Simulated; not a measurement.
# MgI2/MgI2 (1T bilayer): band gap by G0W0 on PBE, part 2 of 2

Wanted: the fundamental gap of MgI2/MgI2 (1T bilayer) with a many-body correction, and what it costs.

PBE, then G0W0 on it, plane waves, PAW. Known limits of the many-body steps: not at the basis limit; coarse mesh for a sheet; no spin-orbit coupling.

So far. Step 3 (The PBE band structure): The gap is indirect, with the least direct gap 0.41 eV higher.

## (4) The quasiparticle correction

G0W0 replaces the xc potential by the self-energy, built once from these orbitals. Only a window of levels is corrected, while the sums run over the empty bands that the input names.

This step: G0W0 on PBE, plane waves, PAW.

Contents of input.yaml:

```yaml
crystal:
  lattice:
    - [4.1287612914, 0.0, 0.0]
    - [-2.0643806457, 3.5756121646, 0.0]
    - [0.0, 0.0, 43.6]
  atoms:
    - { symbol: Mg, position: [0.0, 0.0, 0.4214988166] }
    - { symbol: I, position: [0.3333333333, 0.6666666667, 0.4599594424] }
    - { symbol: I, position: [0.6666666667, 0.3333333333, 0.382969113] }
    - { symbol: Mg, position: [0.6666666667, 0.3333333333, 0.5784963122] }
    - { symbol: I, position: [0.3333333333, 0.6666666667, 0.617030887] }
    - { symbol: I, position: [0.0, 0.0, 0.5400439297] }
  periodic: [true, true, false]
kpoints:
  mp_grid: { grid: [3, 3, 1] }
hamiltonian:
  xc: pbe
scf:
  occupations: { method: fixed }
  convergence: { dr2_threshold: 1.0e-10 }
gw:
  n_empty_bands: 949
  ecut_chi: 75.0
  qp_bands: [v2, c2]
  qp_kpoints: band_edges
  screening: { model: contour_deformation }
```

Launch:

```console
$ dft run input.yaml --threads 4 --pin off --max-ram 17510MiB --backend cpu --events-out ev --progress --plain --runs-dir out
```

Numbers of over 12 decimals in the logs are rounded to 6 here.

What it wrote:

```text
[...]
Crystal: 6 atoms, lattice volume = 643.660 Å³
Basis set: ecut = 420 eV, 12409 PW (Γ)
Bands: 53, of which v1, the nominal top of the filled ones, is band 44 counted from 1 (43 counted from 0)
Symmetry: 6 space group operations
[...]
k-points: 3 of 9 (time reversal used)
[...]
SCF iter   1: F=—  HF=-33905.285525 eV  |F-HF|=—  |Δ(HF+E_count)|=         —  Δρ=5.60e-4  dr2=5.11e-3  ethr=1.77e-3  ⟨swp⟩=8.7  Hψ=679  notcnv=0  defer=20
[...]
SCF iter  11: F=-33905.282277 eV  HF=-33905.282277 eV  |F-HF|=3.64e-10  |Δ(HF+E_count)|=  6.69e-10  Δρ=2.50e-8  dr2=5.05e-12  ethr=1.00e-12  ⟨swp⟩=45.7  Hψ=1255  notcnv=0
SCF 1 converged in 11 iterations: F = -33905.282277 eV  dr2 = 5.05e-12
[...]
G₀W₀ screening: q 1/3
[... further progress lines ...]
[...]
SCF converged after 11 iterations
Free energy (F): -33905.282277 eV
[...]
Internal energy: -33905.282277 eV  (E = F + TS)
E sigma→0 (E₀):  -33905.282277 eV
Fermi energy:    -6.294253 eV
[...]
--- Band table (eV) ---
  k-point 0: bands = [... 40 lower, -6.3486, -6.3486, -6.2943, -6.2943, -2.3511, -1.8631 (-1.8631°), -1.4074 (-1.4074°), -1.3439 (-1.3439°), ... 5 higher]
  k-point 1: bands = [... 40 lower, -7.0504, -6.7688, -6.7286, -6.6126, -2.3106, -2.1901, -0.9642, -0.7440, ... 5 higher]
  k-point 2: bands = [... 40 lower, -7.3210, -7.1424, -7.1329, -6.9626, -1.9587, -1.9035, -0.2476, 0.0283, ... 5 higher]
  ° read free of the cell's end (the report's vacuum.weakly_bound_levels)
--- G₀W₀: contour deformation, 6 samples at zero and on the imaginary axis and 1 off it, 9 q-points, 949 empty bands' worth ---
  eigenvalues of the whole cell's RPA ε∞ on this k-mesh (on a slab, of 1 + 4πα/V) = 1.2286, 2.3194, 2.3194; static W/v taken at q = 0 is 0.515974
  gw.qp_kpoints: band_edges: 3 of 3 stored k-points solved, in 1 pass; an edge of the gap read off the rows below is read off those points alone
    ik  band        ε_KS         Σx   Σc(E_QP)       V_xc       Z   E_QP_lin       E_QP  E_QP is
     0    43     -6.2943   -17.9449     1.7681   -15.0787  0.7866    -7.4111    -7.3923  root
     0    44     -6.2943   -17.9449     1.7681   -15.0787  0.7866    -7.4111    -7.3923  root
     0    45     -2.3511    -6.7902    -3.4087   -10.8558  0.8177    -1.6888    -1.6943  root
     0    46     -1.8631    -6.7380    -3.4530   -10.9549  0.8136    -1.0910    -1.0993  root
     1    43     -6.7286   -17.5249     1.8436   -14.5343  0.7828    -7.8978    -7.8755  root
     1    44     -6.6126   -17.6281     1.8106   -14.7039  0.7846    -7.7463    -7.7262  root
     1    45     -2.3106    -6.4259    -3.4771   -10.5927  0.8061    -1.6146    -1.6209  root
     1    46     -2.1901    -6.3068    -3.5081   -10.5162  0.8055    -1.4822    -1.4889  root
     2    43     -7.1329   -16.9568     1.8604   -13.9760  0.7822    -8.2743    -8.2532  root
     2    44     -6.9626   -17.1378     1.8057   -14.2231  0.7836    -8.0920    -8.0715  root
     2    45     -1.9587    -6.7923    -3.4126   -10.8967  0.8053    -1.2605    -1.2669  root
     2    46     -1.9035    -7.0071    -3.4365   -11.1626  0.8041    -1.1775    -1.1845  root
```

Run time: 12 min. Hardware: 4 threads of Arm Neoverse V1, shared host; peak memory 13 GiB.

Numbers from this step:

```
bands summed                                 : 993
plane waves in the screening matrix          : 895
q-points in the mesh                         : 9
G0W0 gap on the mesh                         : 5.698 eV
k of the valence top                         : 0, 0, 0
k of the conduction bottom                   : 0, 0, 0
starting gap on the mesh                     : 3.943 eV
Z at the valence top                         : 0.7866
Z at the conduction bottom                   : 0.8177
least direct G0W0 gap on the computed points : 5.698 eV
```

The gap on the mesh goes from 3.94 eV to 5.70 eV, a correction of +1.75 eV. Between the two edge states, bare exchange in place of the xc potential would open the gap by 6.93 eV, and correlation takes back 5.18 eV. The start differs from the 3.54 eV found before because this mesh misses an edge.

Limits: finite bands, cutoff and mesh; coarse mesh for a sheet; no spin-orbit coupling. v1 is the top filled band, c1 the lowest empty one. Levels before and after the correction, in eV, zero at the valence-band top of each column:

```
           conduction bottom  valence top
Kohn-Sham               3.94         0.00
     G0W0               5.70         0.00
```

```
             level  occupation  energy (eV)
Kohn-Sham  Γ v2-v1           2        0.000
Kohn-Sham     Γ c1           0        3.943
Kohn-Sham     Γ c2           0        4.431
     G0W0  Γ v2-v1           2        0.000
     G0W0     Γ c1           0        5.698
     G0W0     Γ c2           0        6.293
```

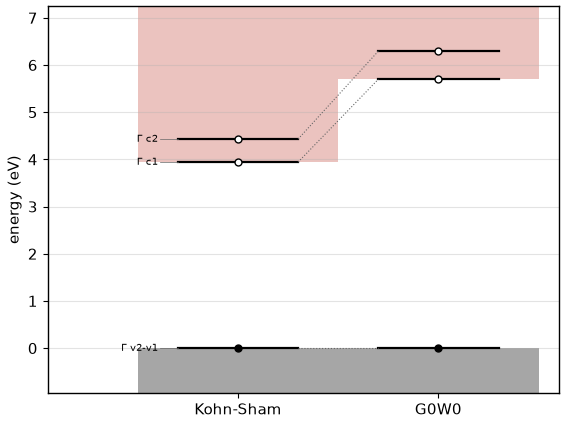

Levels before and after the correction. Shaded: valence and conduction bands. Filled marks are occupied levels, open marks empty ones.

How the two edges are built up, in eV (the quasiparticle level is the starting level plus Σx plus Σc less Vxc):

```csv
run,edge,start,Σx,Σc,Vxc,Z,QP
G0W0,valence top,-6.29,-17.94,1.77,-15.08,0.79,-7.39
G0W0,conduction bottom,-2.35,-6.79,-3.41,-10.86,0.82,-1.69
```

## (5) Spin-orbit coupling

Spin-orbit coupling can split or shift the edges; a non-collinear run measures by how much.

This step: DFT, PBE with spin-orbit coupling, plane waves, PAW.

input.yaml, the sections that differ from step 4:

```yaml
kpoints:
  mp_grid: { grid: [6, 6, 1] }
  band_path:
    path: [[0.0, 0.0, 0.0], [0.5, 0.0, 0.0], [0.3333333333, 0.3333333333, 0.0]]
    npoints: 1
scf:
  occupations: { method: fixed }
  n_extra_bands: 12
magnetization:
  noncollinear: true
  spin_orbit: true
output:
  eigenvalues: true
  forces: true
  stress: true
  write_density: true
  write_potential: true
  elf: true
  volumetric_format: npy
# crystal, hamiltonian: as in step 4
# gw: removed
```

What it wrote:

```text
[...]
non-collinear run that drives no moment, with spin-orbit: no starting moment large enough to seed its density (crystal.atoms[].spin), no starting occupations that ask for one, no magnetisation constraint and no magnetic field, so the semilocal B_xc is pinned to zero
Crystal: 6 atoms, lattice volume = 643.660 Å³
Basis set: ecut = 420 eV, 12409 PW (Γ), exchange–correlation on 60×60×600 points (8 copies of the dense FFT grid, shifted against one another)
Bands: 100, of which v1, the nominal top of the filled ones, is band 88 counted from 1 (87 counted from 0)
Symmetry: 6 space group operations + 6 with time reversal
[...]
k-points: 7 of 36 (time reversal used)
Projection manifold: j_resolved (fully-relativistic pseudo-atomic orbitals)
[...]
SCF iter   1: F=—  HF=-33918.050583 eV  |F-HF|=—  |Δ(HF+E_count)|=         —  Δρ=9.38e-3  dr2=1.06e0  dr2_m=0.00e0 (ungated)  ethr=1.23e-3  |M|=0.00e0 ∫|m|=0.00e0 μB  |m|>n=0.0e0 m-floor=0.0e0 τ_xc=0.0e0  β_m=0.30  ⟨swp⟩=2.0  Hψ=3897  notcnv=0  defer=56
[...]
spin=Noncollinear: Resta preconditioning applied to the charge; magnetization (m_x, m_y, m_z) channels mix plain (no charge-response kernel on spin).
SCF iter   2: F=—  HF=-33917.851684 eV  |F-HF|=—  |Δ(HF+E_count)|=   1.99e-1  Δρ=6.38e-3  dr2=4.10e-1  dr2_m=0.00e0 (ungated)  ethr=1.20e-3  |M|=0.00e0 ∫|m|=0.00e0 μB  |m|>n=0.0e0 m-floor=0.0e0 τ_xc=0.0e0  β_m=0.54  ⟨swp⟩=3.3  Hψ=728  notcnv=0  defer=56
[...]
site 1: m = (+0.0000, +0.0000, +0.0000) μB, |m| = 0.0000 μB  (R = 1.20 Å)
  site 2: m = (+0.0000, +0.0000, +0.0000) μB, |m| = 0.0000 μB  (R = 1.20 Å)
  site 3: m = (+0.0000, +0.0000, +0.0000) μB, |m| = 0.0000 μB  (R = 1.20 Å)
  site 4: m = (+0.0000, +0.0000, +0.0000) μB, |m| = 0.0000 μB  (R = 1.20 Å)
  site 5: m = (+0.0000, +0.0000, +0.0000) μB, |m| = 0.0000 μB  (R = 1.20 Å)
Free energy (F): -33917.787065 eV
[...]
Internal energy: -33917.787065 eV  (E = F + TS)
E sigma→0 (E₀):  -33917.787065 eV
Fermi energy:    -5.960488 eV
[...]
--- Forces (eV/Å), atoms counted from 1 ---
  atom   1  Mg     0.00000000     0.00000000    -0.02640333
  atom   2  I      0.00000000     0.00000000     0.00491482
  atom   3  I      0.00000000     0.00000000    -0.11405067
  atom   4  Mg     0.00000000     0.00000000     0.02627414
  atom   5  I      0.00000000     0.00000000     0.11418251
  atom   6  I      0.00000000     0.00000000    -0.00491981
  max |Σ_I F_I| component: 2.33e-6 eV/Å
--- 2D stress c σ (N/m, compression-positive) ---
        2.039309       0.000000       0.000000
        0.000000       2.039309       0.000000
        0.000000       0.000000       0.000000
  P = ½ c Tr σ = 2.0393 N/m
--- Band table (eV; the first three rows and the last of 7) ---
  k-point 0: bands = [... 84 lower, -6.0173, -6.0173, -5.9605, -5.9605, -2.3583, -2.3583, -1.8694 (-1.8694°), -1.8694 (-1.8694°), ... 8 higher]
  k-point 1: bands = [... 84 lower, -6.3280, -6.3147, -6.1640, -6.1582, -1.6204 (-1.6204°), -1.6154 (-1.6154°), -1.4999 (-1.4999°), -1.4954 (-1.4954°), ... 8 higher]
  k-point 2: bands = [... 84 lower, -6.5727, -6.5603, -6.3958, -6.3911, -2.3193, -2.3079, -2.2006, -2.1878, ... 8 higher]
  k-point 6: bands = [... 84 lower, -7.0504, -7.0267, -6.9576, -6.9091, -1.9739, -1.9734, -1.9142, -1.9037, ... 8 higher]
  ° read free of the cell's end (the report's vacuum.weakly_bound_levels)
[key lines of the parts left out:]
SCF converged after 9 iterations
Magnetization: |M| = 0.0000 μB,  M = (+0.0000, +0.0000, +0.0000) μB
```

Elapsed: 95 s, on 4 threads; peak memory 4.1 GiB.

This step gave:

| Item | Value |
| --- | --- |
| gap | 3.189 eV |
| valence top at | Γ |
| conduction bottom at | M |
| least direct gap | 3.602 eV |
| cell height | 43.6 Å |
| thickness between outer atoms | 10.21 Å |
| ionisation potential (top face) | 5.964 eV |
| electron affinity (top face) | 2.774 eV |

The gap stands −0.36 eV against PBE.

With spin-orbit coupling the PBE gap goes from 3.545 eV to 3.189 eV, a change of −0.356 eV, read at the same corners and edge points and on the mesh. Added to the G0W0 gap, 5.698 eV, it gives 5.342 eV.

## (6) Summary of results

| Item | Value |
| --- | --- |
| PBE gap | 3.54 eV, indirect |
| G0W0 gap on the mesh | 5.70 eV, from k = Γ to k = Γ |
| with the spin-orbit change | 5.34 eV |
| GW settings | 3×3×1 mesh, 949 empty bands, screening to 75 eV |
| known limits | not at the basis limit; coarse mesh for a sheet |

What this shows: The starting gap on the GW mesh lies 0.40 eV above that of the first step, which used other files or more points, so the gap over the zone is lower by roughly that much. The correction moves the gap on the mesh from 3.94 eV to 5.70 eV (+1.75 eV): the valence edge shifts by −1.10 eV and the conduction edge by +0.66 eV on the run's own scale; in a sheet such absolute shifts are far from their band limit. Z is 0.79 and 0.82 at the edges, as usual for well-defined quasiparticles. The GW step took 12 min, about 33 times the 22 s of the PBE step. The run is at finite bands, cutoff and mesh; with a second rung (427 bands and 41 eV gave 5.51 eV, 993 bands and 75 eV 5.70 eV), a line in one over the bands estimates the limit at 5.84 eV on this mesh. The mesh in the plane is coarse for a sheet; gap and any exciton binding can still move on denser ones.

[Paths, hosts, dates, memory and timing lines, banners, echoed tables and standing remarks are left out of the program output.]

[Logs are printed without paths, hosts, clocks, repeated set-up lines and the standing remarks that a program may print on its own settings, such as how far it seeks lower states.]

[Runs of the session that timed out or met a known fault of the program may be left out.]

[Cells called generated may have been cut or substituted from an entry of the Crystallography Open Database or the Materials Project.]

[Hosts, paths, dates, database ids (printed as entryN), source tags and the programs' standing remarks are cut or masked in the printed files.]
